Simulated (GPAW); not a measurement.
# Magnetic state of Fe2 Ru5 Fe2 0001 from several starts, part 2 of 2

Wanted: the moments of Fe2 Ru5 Fe2 0001 and the energy of each order that was tried.

GPAW 26.7.0; PBE; plane waves with GPAW's PAW setups, scalar-relativistic.

So far. Step 2 (Order 1, typed as ferro ++++): After 50 cycles the largest moment stands at 2.74 μB.

## 3. Start 2: antiferro ++--

Another pattern of signs weighs the neighbour shells otherwise.

The input, order2.py:

```python
import json
import numpy as np
from ase import Atoms
from ase.parallel import paropen, parprint
from gpaw import GPAW

atoms = Atoms(['Fe', 'Fe', 'Ru', 'Ru', 'Ru', 'Ru', 'Ru', 'Fe', 'Fe'],
    cell=[[2.706, 0.0, 0.0],
         [-1.353, 2.343465, 0.0],
         [0.0, 0.0, 28.305508]],
    scaled_positions=[[0.0, 0.0, 0.211973],
         [0.333333, 0.666667, 0.277712],
         [0.0, 0.0, 0.348465],
         [0.333333, 0.666667, 0.424233],
         [0.0, 0.0, 0.5],
         [0.333333, 0.666667, 0.575767],
         [0.0, 0.0, 0.651535],
         [0.333333, 0.666667, 0.722288],
         [0.0, 0.0, 0.788027]],
    pbc=True,
    magmoms=[2.6, 2.6, 0.0, 0.0, 0.0, 0.0, 0.0, -2.6, -2.6])
atoms.calc = GPAW(mode={'name': 'pw', 'ecut': 450},
    xc='PBE',
    kpts={'size': (20, 20, 1), 'gamma': True},
    occupations={'name': 'fermi-dirac', 'width': 0.05},
    convergence={'density': 1e-05, 'energy': 1e-05},
    maxiter=200,
    mixer={'name': 'pulay', 'beta': 0.03, 'nmaxold': 8, 'weight': 100},
    symmetry={'tolerance': 1e-4},
    txt='order2.txt')
e = atoms.get_potential_energy(force_consistent=True)
res = {'free_energy': e, 'energy_sigma0': atoms.get_potential_energy(), 'fermi_energy': atoms.calc.get_fermi_level()}
res['moments'] = atoms.get_magnetic_moments().tolist()
res['total'] = atoms.get_magnetic_moment()
parprint('site moments (muB):', np.round(res['moments'], 3))
parprint(f"total moment: {res['total']:.3f} muB")
parprint(f'free energy: {e:.6f} eV')
atoms.calc.write('order2.gpw')
with paropen('results.json', 'w') as f:
    json.dump(res, f)
```

Run with:

```console
OMP_NUM_THREADS=1 mpirun -n 4 gpaw python order2.py > order2.log
```

Numbers of over 12 decimals in the logs are rounded to 6 here.

Log:

```text
site moments (muB): [ 2.762  2.255 -0.097 -0.052  0.     0.052  0.097 -2.255 -2.762]
total moment: 0.000 muB
free energy: -80.395284 eV

--- order2.txt ---
Input parameters:
  mode=PW(ecut=450),
  convergence={'density': 1e-05, 'energy': 1e-05},
  kpts=MonkhorstPack(size=(20, 20, 1), gamma=True),
  maxiter=200,
  mixer=Pulay(name='pulay', nmaxold=8, beta=0.03, weight=100, sigma=0.015, g_ss=None),
  occupations=Occupations(name='fermi-dirac', width=0.05),
  symmetry=Symmetry(tolerance=0.0001),
  xc=XC(name='PBE')

Diagonalizing LCAO Hamiltonian
Converting LCAO to pw mode

       Fe

        Fe

       Ru

        Ru

       Ru

        Ru

       Ru
        Fe

       Fe

Atoms  # Å, Bohr magnetons
|   | symbol |         x |        y |         z |    initial magnetic moments |
|---|--------|-----------|----------|-----------|-----------------------------|
| 0 |     Fe |  0.000000 | 0.000000 |  6.000003 | ( 0.0000,  0.0000,  2.6000) |
| 1 |     Fe | -0.000001 | 1.562311 |  7.860779 | ( 0.0000,  0.0000,  2.6000) |
| 2 |     Ru |  0.000000 | 0.000000 |  9.863479 | ( 0.0000,  0.0000,  0.0000) |
| 3 |     Ru | -0.000001 | 1.562311 | 12.008131 | ( 0.0000,  0.0000,  0.0000) |
| 4 |     Ru |  0.000000 | 0.000000 | 14.152754 | ( 0.0000,  0.0000,  0.0000) |
| 5 |     Ru | -0.000001 | 1.562311 | 16.297377 | ( 0.0000,  0.0000,  0.0000) |
| 6 |     Ru |  0.000000 | 0.000000 | 18.442029 | ( 0.0000,  0.0000,  0.0000) |
| 7 |     Fe | -0.000001 | 1.562311 | 20.444729 | ( 0.0000,  0.0000, -2.6000) |
| 8 |     Fe |  0.000000 | 0.000000 | 22.305505 | ( 0.0000,  0.0000, -2.6000) |

Unit cell  # Å
| periodic |         x |        y |         z |   lengths |     angles |
|----------|-----------|----------|-----------|-----------|------------|
|      yes |  2.706000 | 0.000000 |  0.000000 |  2.706000 |  90.000000 |
|      yes | -1.353000 | 2.343465 |  0.000000 |  2.706000 |  90.000000 |
|      yes |  0.000000 | 0.000000 | 28.305508 | 28.305508 | 119.999997 |

Number of symmetries: 6

BZ-sampling:
  Number of BZ points: 400
  Number of IBZ points: 44

  Monkhorst-Pack size: [20, 20, 1]
  Monkhorst-Pack shift: [0.025, 0.025, 0.0]

Plane wave coefficients: 3937
Cutoff: 450.000000 eV

Spin-components: 2 (collinear spins)
Bands:           72
Projectors:      54
Spin-degeneracy: 1
Datatype:        complex128

Parallelization:
  kpt:    4
  domain: 1
  band:   1

Density:
  Valence electrons: 112.0
  Components: 2
  Grid points: [ 14  14 140]
  Charge: 0.0  # |e|

Potential:
  Grid points: [ 14  14 140]

[... setups left out ...]
Reference energy: -754703.443314  # eV

eigensolver:
  PPCG
  Converge bands: occupied
  niter=2

density mixing:
  Pulay-Mixer
  Linear mixing parameters: 0.03
  Old densities: 8
  Fourier metric: weight=100, sigma=0.015

occupation numbers:
  Fermi-Dirac:
    width: 0.0500  # eV

poisson solver:
  ecut: 3600.000000  # eV

xc functional:
  name: PBE with 2 nearest neighbor stencil

convergence criteria:
- Maximum integral of absolute [dens]ity change: 1e-05 electrons / valence electron
- Maximum [total energy] change in last 3 cyles: 1e-05 eV / valence electron
- Maximum integral of absolute [eigenst]ate change: 4e-08 eV^2 / valence electron
maximum number of iterations: 200

SCF iterations
|iter     |      energy | eigst |  dens |  magmom |
|---------|-------------|-------|-------|---------|
|iter:   1|       0s |  -97.783176 | +0.33 |       |  +0.0000|
|iter:   2|      18s | -185.457239 | +0.73 | -0.64 |  -0.0000|
|iter:   3|      35s |  -84.404320 | -0.12 | -0.49 |  -0.0000|
|iter:   4|      51s |  -83.944905 | -0.70 | -1.02 |  +0.0000|
|iter:   5|      68s |  -83.048113 | -1.35 | -1.02 |  +0.0000|
|iter:   6|      85s |  -85.293272 | -0.67 | -1.10 |  -0.0000|
|iter:   7|     101s |  -81.224610 | -1.55 | -0.97 |  +0.0000|
|iter:   8|     117s |  -80.415004 | -2.04 | -1.17 |  -0.0000|
|iter:   9|     135s |  -80.323687 | -2.24 | -1.38 |  +0.0006|
|iter:  10|     152s |  -80.338356 | -3.12 | -1.44 |  -0.0009|
[... 44 iterations left out ...]
|iter:  55|     734s |  -80.349480c| -7.83c| -4.74 |  -0.0000|
|iter:  56|     741s |  -80.349480c| -8.24c| -4.83 |  -0.0000|
|iter:  57|     748s |  -80.349481c| -8.50c| -4.81 |  -0.0000|
|iter:  58|     755s |  -80.349482c| -8.26c| -4.83 |  -0.0000|
|iter:  59|     763s |  -80.349482c| -8.63c| -4.90 |  -0.0000|
|iter:  60|     771s |  -80.349482c| -8.71c| -4.92 |  -0.0000|
|iter:  61|     779s |  -80.349482c| -8.91c| -4.95 |  -0.0000|
|iter:  62|     787s |  -80.349483c| -9.06c| -4.96 |  -0.0000|
|iter:  63|     795s |  -80.349483c| -9.05c| -5.00 |  -0.0000|
|iter:  64|     803s |  -80.349483c| -8.82c| -5.02c|  +0.0000|

Converged in 64 steps
Energy contributions relative to reference atoms: (reference = -754703.443314)

Energy contributions:
  Kinetic:          25.877199
  Coulomb:         -37.861462
  Zero:             -0.387368
  External:          0.000000
  Xc:              -67.932052
  Entropy:          -0.091601
  Spinorbit:         0.000000
  ----------------------------
  Free energy:     -80.395284
  Extrapolated:    -80.349483

dipole moment: (-31.374528, -29.905323, -0.000565)  # |e|*Ang

Total magnetic moment: (0.000000, 0.000000, 0.000000)

Local magnetic moments
|        x |        y |         z |
|----------|----------|-----------|
| 0.000000 | 0.000000 |  2.762331 |  # Fe   0
| 0.000000 | 0.000000 |  2.255085 |  # Fe   1
| 0.000000 | 0.000000 | -0.096909 |  # Ru   2
| 0.000000 | 0.000000 | -0.051738 |  # Ru   3
| 0.000000 | 0.000000 |  0.000000 |  # Ru   4
| 0.000000 | 0.000000 |  0.051738 |  # Ru   5
| 0.000000 | 0.000000 |  0.096909 |  # Ru   6
| 0.000000 | 0.000000 | -2.255086 |  # Fe   7
| 0.000000 | 0.000000 | -2.762330 |  # Fe   8

Fermi level: 6.225
Eigenvalues  # (at kpt = [-0.000, -0.000, 0.000])
| band index |      eig [eV] | occ [0-1] |      eig [eV] | occ [0-1] |
|------------|---------------|-----------|---------------|-----------|
|          0 |       -66.879 |     1.000 |       -66.879 |     1.000 |
|        ... |               |           |               |           |
|         52 |         5.381 |     1.000 |         5.381 |     1.000 |
|         53 |         5.382 |     1.000 |         5.382 |     1.000 |
|         54 |         5.509 |     1.000 |         5.509 |     1.000 |
|         55 |         5.710 |     1.000 |         5.710 |     1.000 |
|         56 |         5.711 |     1.000 |         5.711 |     1.000 |
|         57 |         5.971 |     0.994 |         5.971 |     0.994 |
|         58 |         5.971 |     0.994 |         5.971 |     0.994 |
|         59 |         6.193 |     0.653 |         6.193 |     0.653 |
|         60 |         6.239 |     0.431 |         6.239 |     0.431 |
|         61 |         6.239 |     0.431 |         6.239 |     0.431 |
|         62 |         6.556 |     0.001 |         6.556 |     0.001 |
|         63 |         6.724 |     0.000 |         6.724 |     0.000 |
|         64 |         6.724 |     0.000 |         6.724 |     0.000 |
|         65 |         7.001 |     0.000 |         7.001 |     0.000 |
|         66 |         7.131 |     0.000 |         7.131 |     0.000 |
|         67 |         7.131 |     0.000 |         7.131 |     0.000 |
|        ... |               |           |               |           |
|         71 |         7.661 |     0.000 |         7.661 |     0.000 |

No gap
No difference between direct/indirect transitions
```

The job ended after 14 min (4 MPI ranks of Intel Xeon at 2.70GHz, shared host; peak memory 1.4 GiB; 56 min of CPU time).

Spin moment in the augmentation sphere by atom:

```tsv
atom	spin moment in the augmentation sphere (μB)
Fe1	2.76
Fe2	2.26
Ru3	-0.10
Ru4	-0.05
Ru5	0.00
Ru6	0.05
Ru7	0.10
Fe8	-2.26
Fe9	-2.76
```

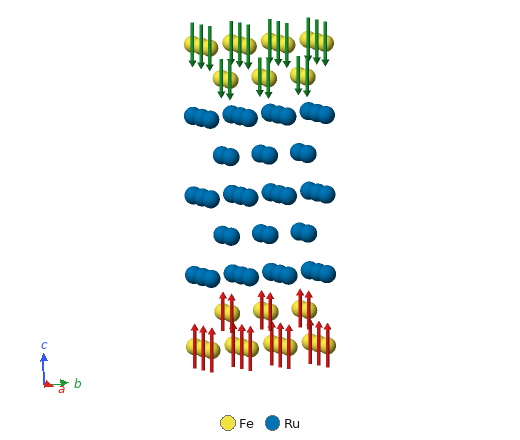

Spin moment in the augmentation sphere as arrows, the longest 2.76 μB. Up and down stand for the sign. Arrows give size and sign along the axis of quantisation, drawn up and down the page. The two directions have two colours. 2×3×1 cells are drawn. Some periodic images of atoms are drawn too.

This step gave:

| Quantity | Value |
| --- | --- |
| magnetization | 0 μB |
| final state | antiferromagnetic |

It lies 0.681 meV a seeded atom under the first start, and its largest moment is 2.76 μB against 2.74 μB.

## 4. Ranking

These are free energies at a smearing of 0.05 eV, so its entropy term is in the differences. They are divided by the number of seeded atoms, so that cells of unlike size compare.

Orders:

```tsv
start	final state	typed order kept	energy over the lowest (meV a seeded atom)	largest site moment (μB)	net moment (μB a primitive cell)	mesh matched	CPU time (s)
ferro ++++	ferromagnetic	yes	0.6806	2.744	9.807	yes	3064
antiferro ++--	antiferromagnetic	yes	0	2.762	0	yes	3365
```

## 5. Results

```yaml
lowest_state_found: antiferromagnetic (typed antiferro ++--)
largest_site_moment: 2.76 μB
next_state: ferromagnetic, 0.681 meV a seeded atom higher
```

The lowest state found is antiferromagnetic, reached from the start antiferro ++--, with moments up to 2.76 μB. The two lowest states lie so close that the mesh, the functional or spin–orbit coupling could swap them. Only 2 starts are shown; other collinear patterns, canted and longer-period orders are not.

[Logs and program files are shortened in this print: banners, set-up blocks, solver, clock and traceback lines can be left out without a mark of their own.]

[Logs are printed without paths, hosts, clocks, repeated set-up lines and the standing remarks that a program may print on its own settings, such as how far it seeks lower states.]

[Hosts, paths, dates, database ids (printed as entryN), source tags and the programs' standing remarks are cut or masked in the printed files.]

[Where a cell is said to come from a database of computed structures, the database is the Materials Project.]
